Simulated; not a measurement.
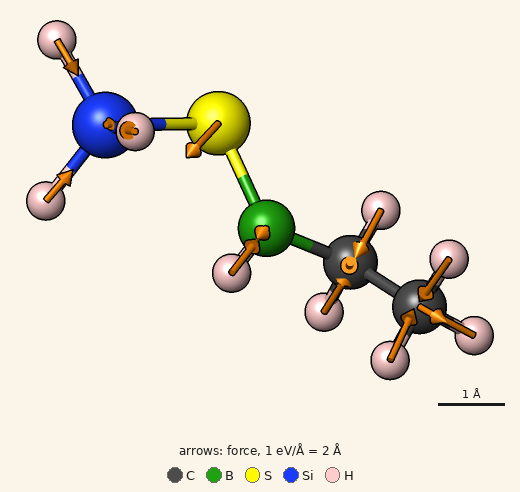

Starting geometry of C₂H₉BSSi with the computed forces as orange arrows. The picture is a ball-and-stick view, seen from a free direction.

The start comes from PBE-D4/def2-SVP.

Theory: RKS PBE0-D4/def2-TZVP.

The input:
```yaml
crystal:
  periodic: [false, false, false]
  atoms:
    - {symbol: C, position_ang: [-1.006439, 1.220035, 1.956935]}
    - {symbol: C, position_ang: [0.317824, 0.966918, 1.216245]}
    - {symbol: B, position_ang: [0.219982, -0.060985, 0.032659]}
    - {symbol: S, position_ang: [1.093939, 0.244704, -1.516515]}
    - {symbol: Si, position_ang: [0.584887, -1.589449, -2.579956]}
    - {symbol: H, position_ang: [-0.865695, 1.870731, 2.844271]}
    - {symbol: H, position_ang: [-1.464766, 0.271693, 2.305370]}
    - {symbol: H, position_ang: [-1.748346, 1.717907, 1.299112]}
    - {symbol: H, position_ang: [0.793010, 1.922206, 0.906470]}
    - {symbol: H, position_ang: [1.044333, 0.495480, 1.925216]}
    - {symbol: H, position_ang: [-0.423706, -1.092369, 0.154648]}
    - {symbol: H, position_ang: [1.115360, -2.787274, -1.845879]}
    - {symbol: H, position_ang: [1.230373, -1.500857, -3.933749]}
    - {symbol: H, position_ang: [-0.903856, -1.708042, -2.736028]}
basis:
  gaussian: {orbitals: def2-TZVP}
hamiltonian: {xc: pbe0, dispersion: d4}
relax: {f_tol: 0.005, max_steps: 150}
```

Launched with:
```bash
dft run in.yaml --threads 4 --pin off --events-out ev --progress --plain --max-ram 10444MiB
```

> What follows when this structure is relaxed?

It isn't relaxed: the largest force vector, on H6, is 0.55 eV/Å. The final displacements follow the starting forces only in part (cosine between the two patterns 0.48). H14 moves most after the best rigid fit: 0.056 Å. By element the largest moves are H 0.056 Å, Si 0.037 Å, C 0.031 Å, S 0.013 Å, B 0.007 Å. Some distances before and after: S4–Si5 2.180 → 2.148 Å, B3–H11 1.222 → 1.201 Å, Si5–H12 1.502 → 1.483 Å, C2–H10 1.119 → 1.102 Å. The energy falls by 0.051 eV in 7 accepted moves (9 points after the start). The largest force component goes from 0.44 to 0.0016 eV/Å. The line search rejected the trial steps at points 3, 8 of the run, counted from 0. The run took 47 s on 4 threads of Arm Neoverse V1 (shared host).
